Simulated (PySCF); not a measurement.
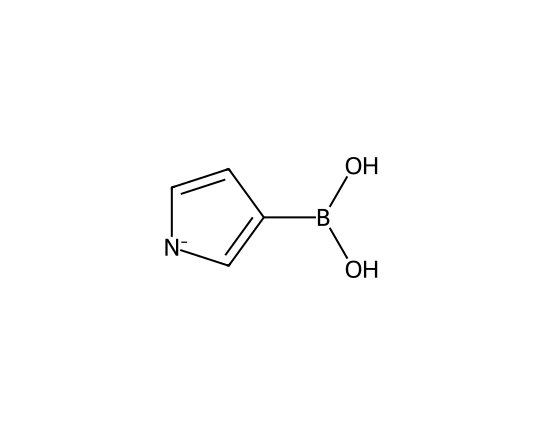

Simulated data, not a measurement (program: PySCF).

2D structure. State: charge −1, singlet.

### Give its SMILES.

OB(O)c1cc[n-]c1

### What is the molecular formula?

C4H5BNO2, charge -1.

### An optimisation with GFN2-xTB gave a structure of which point group?

Cs. Other conformers may differ.

Run time: the TDDFT CAM-B3LYP/def2-SVPD run behind this (13 atoms in its input) took 54 s of wall time on one thread (processor not recorded).
